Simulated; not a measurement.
# Calculations on CH₄BClOS

### Relaxation

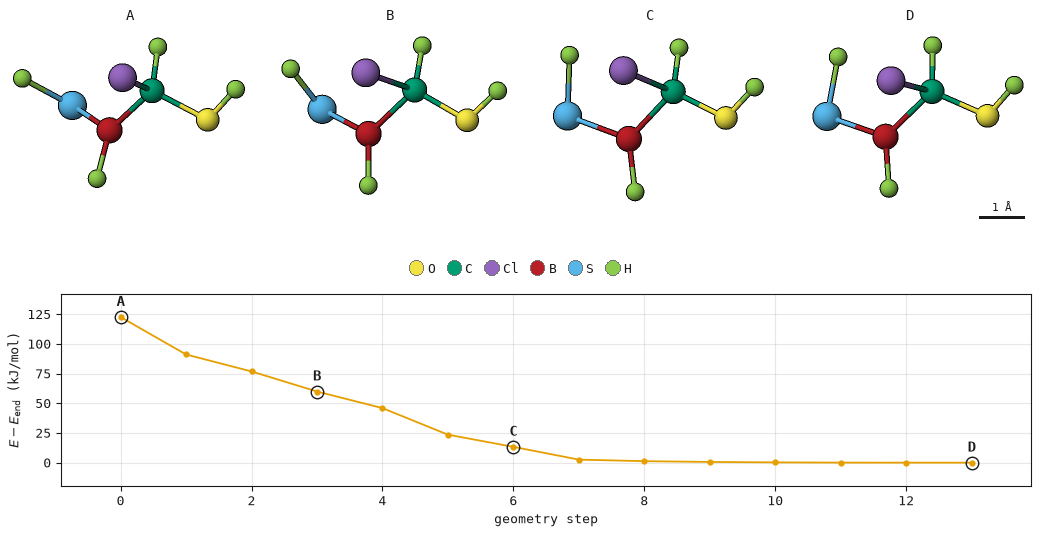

Frames of a relaxation of CH4BClOS, marked on the history of the run. A ball-and-stick model, seen at a tilt.

The run was meant to prepare an end point of a later path (torsion) calculation, from a guessed geometry; whether the relaxed structure still is that end point isn't judged here.

All numbers below come from RKS PBE/6-31G* in the program.

Input
```yaml
crystal:
  periodic: [false, false, false]
  atoms:
    - { symbol: O, position_ang: [1.3105, -0.3073, -1.2978] }
    - { symbol: C, position_ang: [0.6697, 0.0453, -0.0794] }
    - { symbol: Cl, position_ang: [1.46, -0.842, 1.2149] }
    - { symbol: B, position_ang: [-0.7821, -0.3656, -0.1156] }
    - { symbol: S, position_ang: [-2.205, 0.8979, 0.1497] }
    - { symbol: H, position_ang: [2.1655, 0.164, -1.2991] }
    - { symbol: H, position_ang: [0.7725, 1.1428, 0.1232] }
    - { symbol: H, position_ang: [-1.1136, -1.4865, -0.313] }
    - { symbol: H, position_ang: [-2.1889, 0.705, 1.5999] }
basis:
  gaussian: { orbitals: "6-31G*" }
hamiltonian:
  xc: pbe
relax:
  f_tol: 0.015
  max_steps: 40
output:
  orbitals: {}
```

Launched with:
```bash
dft run input.yaml --threads 1 --pin off --max-ram 2048MiB --backend cpu --events-out ev --progress --plain --runs-dir out
```

What happens along the run?

Answer. The energy falls by 122.6 kJ/mol in 13 geometry steps. Largest force component: 2.6 eV/Å at the start, 0.0096 eV/Å at the end. The largest move after the best rigid fit is that of H9, 0.97 Å. Largest moves by element: H 0.97 Å, S 0.83 Å, Cl 0.27 Å, B 0.17 Å, O 0.14 Å, C 0.11 Å. Some distances before and after: C2–Cl3 1.757 → 1.925 Å, B4–S5 1.921 → 1.790 Å, S5–H9 1.463 → 1.364 Å, C2–B4 1.509 → 1.580 Å. Bond angles that change, for instance: Cl3–C2–B4 108.2° → 95.7°, B4–C2–H7 111.0° → 118.4°, Cl3–C2–H7 108.7° → 101.4°. Among other motions, groups turn about B4–S5 by about 90°. From step 0 to 3: Cl3 moves most (0.42 Å), energy −62.7 kJ/mol. From step 3 to 6: H9 moves most (0.54 Å), energy −46.6 kJ/mol. From step 6 to 13: H9 moves most (0.40 Å), energy −13.3 kJ/mol.

| step | E − E(0), kJ/mol | largest force component, eV/Å |
| --- | --- | --- |
| 0 | 0.00 | 2.5927 |
| 1 | -31.53 | 1.4375 |
| 2 | -45.80 | 1.1157 |
| 3 | -62.71 | 0.6243 |
| 4 | -76.70 | 1.4926 |
| 5 | -99.05 | 1.4124 |
| 6 | -109.32 | 1.4983 |
| 7 | -120.07 | 0.2543 |
| 8 | -121.38 | 0.1751 |
| 9 | -122.03 | 0.0460 |
| 10 | -122.39 | 0.1281 |
| 11 | -122.59 | 0.0917 |
| 12 | -122.62 | 0.0362 |
| 13 | -122.64 | 0.0096 |

### Relaxation

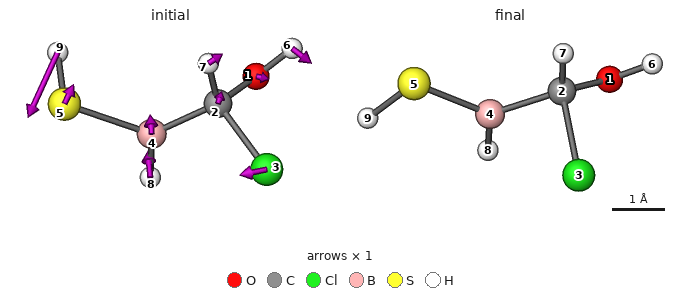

The structure of CH$_{4}$BClOS before (left) and after (right) a relaxation, at one scale. The purple arrows give the displacements, at their true length.

Style: ball-and-stick. Shown face on.

The run was meant to prepare an end point of a later path (torsion) calculation, from a guessed geometry; whether the relaxed structure still is that end point isn't judged here.

Level of theory: RKS PBE/6-31G*.

The input:
```yaml
crystal:
  periodic: [false, false, false]
  atoms:
    - { symbol: O, position_ang: [1.3105, -0.3073, -1.2978] }
    - { symbol: C, position_ang: [0.6697, 0.0453, -0.0794] }
    - { symbol: Cl, position_ang: [1.46, -0.842, 1.2149] }
    - { symbol: B, position_ang: [-0.7821, -0.3656, -0.1156] }
    - { symbol: S, position_ang: [-2.205, 0.8979, 0.1497] }
    - { symbol: H, position_ang: [2.1655, 0.164, -1.2991] }
    - { symbol: H, position_ang: [0.7725, 1.1428, 0.1232] }
    - { symbol: H, position_ang: [-1.1136, -1.4865, -0.313] }
    - { symbol: H, position_ang: [-2.31215, 1.17165, -1.28352] }
basis:
  gaussian: { orbitals: "6-31G*" }
hamiltonian:
  xc: pbe
relax:
  f_tol: 0.015
  max_steps: 40
```

Launched with:
```bash
dft run input.yaml --threads 1 --pin off --max-ram 2048MiB --backend cpu --events-out ev --progress --plain --runs-dir out
```

Question: Summarise the run.

Answer: The atom that moves furthest after the best rigid fit is H9 (1.44 Å). Largest moves by element: H 1.44 Å, Cl 0.58 Å, S 0.44 Å, B 0.42 Å, O 0.27 Å, C 0.27 Å. Near-neighbour distances that change, for instance: C2–Cl3 1.757 → 1.926 Å, B4–S5 1.921 → 1.795 Å, S5–H9 1.463 → 1.359 Å, C2–B4 1.509 → 1.581 Å. Among the angles between lasting bonds that change: Cl3–C2–B4 108.2° → 94.9°, B4–C2–H7 111.0° → 118.6°, Cl3–C2–H7 108.7° → 101.4°. Among other motions, groups turn about B4–S5 by about 90°. The energy falls by 29.6 kcal/mol in 13 geometry steps. Largest force component: 2.6 eV/Å at the start, 0.012 eV/Å at the end.

### Path

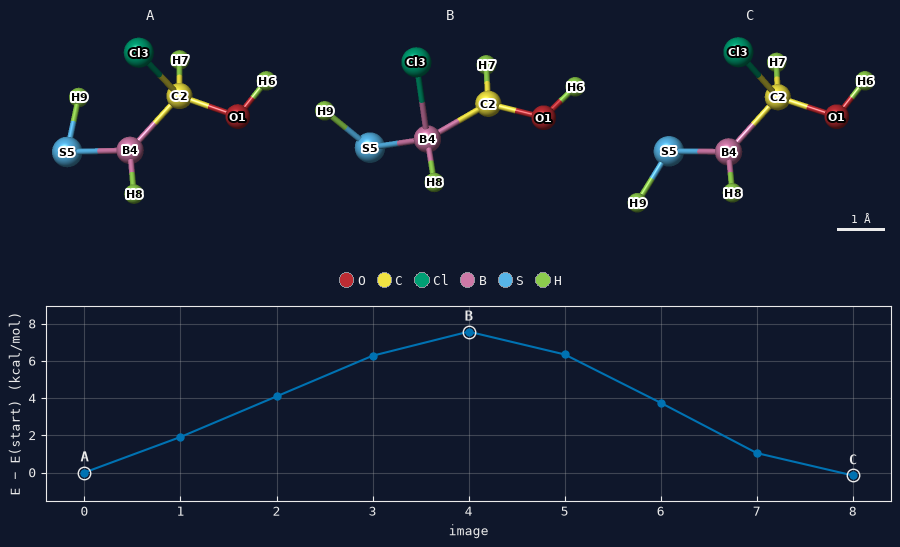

A nudged-elastic-band calculation for CH4BClOS. Images are numbered from 0 (start) to 8 (end). Frames A to C are images 0, 4, 8. A ball-and-stick model, seen at a tilt.

All numbers below come from RKS PBE/6-31G* in the program.

The input:
```yaml
crystal:
  periodic: [false, false, false]
  atoms:
    - { symbol: O, position_ang: [1.285303, -0.183768, -1.273833] }
    - { symbol: C, position_ang: [0.592088, 0.08544, -0.119519] }
    - { symbol: Cl, position_ang: [1.203421, -0.98247, 1.360446] }
    - { symbol: B, position_ang: [-0.87921, -0.491649, -0.132392] }
    - { symbol: S, position_ang: [-2.279351, 0.30343, 0.649925] }
    - { symbol: H, position_ang: [2.175108, 0.225725, -1.212422] }
    - { symbol: H, position_ang: [0.751361, 1.106817, 0.268657] }
    - { symbol: H, position_ang: [-1.102633, -1.5222, -0.701824] }
    - { symbol: H, position_ang: [-1.657487, 1.412275, 1.143762] }
basis:
  gaussian: { orbitals: "6-31G*" }
hamiltonian:
  xc: pbe
neb:
  order_check: false
  images: 7
  f_tol: 0.05
  max_iterations: 30
  initial_path: idpp
  final_atoms:
    - { symbol: O, position_ang: [1.29626625, -0.25043227, -1.3388517] }
    - { symbol: C, position_ang: [0.78394161, 0.13486236, -0.1245693] }
    - { symbol: Cl, position_ang: [1.31581947, -1.05013937, 1.29771896] }
    - { symbol: B, position_ang: [-0.76141581, -0.16434746, 0.02056563] }
    - { symbol: S, position_ang: [-1.78875925, 1.0197282, 0.8947264] }
    - { symbol: H, position_ang: [2.24732744, -0.01132603, -1.37135783] }
    - { symbol: H, position_ang: [1.17196917, 1.10177785, 0.23936428] }
    - { symbol: H, position_ang: [-1.2167676, -1.15951819, -0.46691933] }
    - { symbol: H, position_ang: [-2.95978129, 0.3329949, 0.83212289] }
```

Command:
```bash
dft run input.yaml --threads 1 --pin off --max-ram 2048MiB --backend cpu --events-out ev --progress --plain --runs-dir out
```

### Describe the mechanism and the energy profile.

The highest point, image 4, lies 7.6 kcal/mol above the start and 7.7 kcal/mol above the end; the end is at −0.2 kcal/mol relative to the start. The motion is a rotation about the B4–S5 bond by about 175°. No bond forms or breaks between the ends, but on the way Cl3–B4 closes (2.61 → 1.96 Å at the highest image). Among the angles between lasting bonds that change up to the highest image: C2–B4–S5 124.2° → 111.6°, O1–C2–B4 113.1° → 122.7°. The band is converged. At the top, the vibrational analysis gives one imaginary mode (261i cm⁻¹), as a transition state must have.

Cost: 9.2 min on 1 thread of Intel(R) Xeon(R) Processor @ 2.50GHz (Skylake/Cascade Lake), with other jobs on the host, peak memory 0.14 GiB.
